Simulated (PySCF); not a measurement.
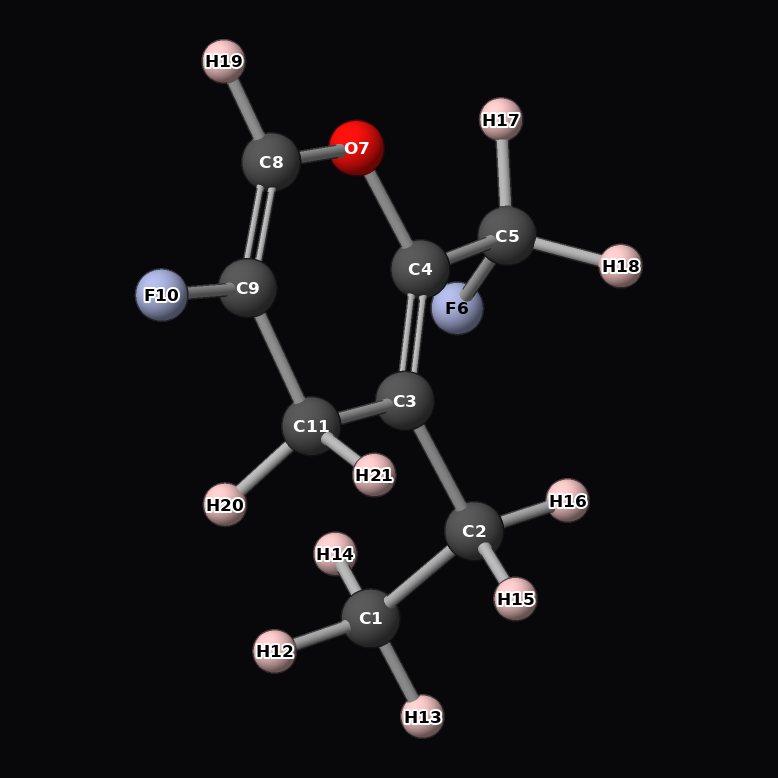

The questions are on isotropic NMR shieldings of the C atoms. Computed geometry: PBE0-D3(BJ)/def2-SVP optimisation. No frequency run is at hand to confirm it as a minimum. Method: GIAO PBE0/pcSseg-1 NMR shielding, non-relativistic, IEF-PCM chloroform (PySCF 2.14.0).

Which C atom is the most shielded (lowest chemical shift)?

Answer. C1 (170.0 ppm).

Which C atom is the least shielded (highest chemical shift)?

Answer. C9 (29.7 ppm).

How wide is the range of C shifts?

Answer. 140.3 ppm.

List the isotropic NMR shieldings of the C atoms.

```json
{"atom": "C1", "σ (ppm)": "170.0"}
{"atom": "C2", "σ (ppm)": "156.0"}
{"atom": "C3", "σ (ppm)": "61.3"}
{"atom": "C4", "σ (ppm)": "36.6"}
{"atom": "C5", "σ (ppm)": "102.5"}
{"atom": "C8", "σ (ppm)": "52.5"}
{"atom": "C9", "σ (ppm)": "29.7"}
{"atom": "C11", "σ (ppm)": "155.1"}
```

The PBE0/pcSseg-1 NMR shielding run behind this (21 atoms in its input) took 2.6 min of wall time on one thread (processor not recorded).
